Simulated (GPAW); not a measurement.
# Excited-state calculation, with input and output: BHCl$_{2}$

System: BHCl$_{2}$, SMILES ClBCl.
Method: DELTA-SCF (OLYP)/real-space grid, UKS, scalar-relativistic datasets (GPAW 26.7.0).

The geometry comes from this level: GFN2-xTB.

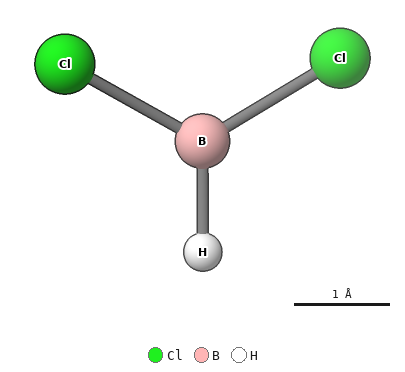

Fig. 1: The structure (ball-and-stick view, seen at a tilt). Bond lengths as drawn: B–Cl 1.70 Å and B–H 1.17 Å.

### Summary

| quantity | value |
| --- | --- |
| outcome | converged |
| hardware | 1 thread of Arm Neoverse V2, 24 GiB of memory available, shared host |
| wall time | 3.4 min |
| peak memory | 2.7 GiB |

Further notes kept with the run: datasets made with stock radii, not tested.

### Input file (mom.py)
```python
from ase.io.zmatrix import parse_zmatrix
from gpaw import GPAW, setup_paths
from gpaw.atom.configurations import parameters
from gpaw.atom.generator import Generator
from gpaw.directmin.tools import excite
from gpaw.mom import prepare_mom_calculation
from gpaw.utilities.adjust_cell import adjust_cell

mol = parse_zmatrix("""
Cl
B 1 1.700728
Cl 2 1.700522 1 120.22268
H 2 1.174017 3 119.82734 1 -178.95802
""")
adjust_cell(mol, 5.0, h=0.16)

for symbol in ['B', 'Cl', 'H']:
    Generator(symbol, xcname='GGA_X_OPTX+GGA_C_LYP', scalarrel=True, nofiles=True, txt=None).run(**parameters[symbol])
setup_paths.insert(0, '.')

calc = GPAW(mode='fd',
            h=0.16,
            xc='GGA_X_OPTX+GGA_C_LYP',
            spinpol=True,
            nbands=13,
            maxiter=100,
            symmetry='off',
            occupations={'name': 'fixed-uniform'},
            txt='run.txt')
mol.calc = calc
e0 = mol.get_potential_energy()
calc.write('gs.gpw', mode='all')

gaps = {}
for name, spins in [('mixed', (0, 0)), ('triplet', (0, 1))]:
    calc = GPAW('gs.gpw', txt=f'{name}.txt')
    mol = calc.get_atoms()
    f_sn = excite(calc, 0, 0, spin=spins)
    prepare_mom_calculation(calc, mol, f_sn)
    gaps[name] = mol.get_potential_energy() - e0
    print(f'{name:8} {gaps[name]:.3f} eV')
singlet = 2 * gaps['mixed'] - gaps['triplet']
print(f'Spin-purified singlet   {singlet:.3f} eV')
```

Command:
```bash
python mom.py
```

### Log
```
mixed    5.179 eV
triplet  5.097 eV
Spin-purified singlet   5.260 eV
```
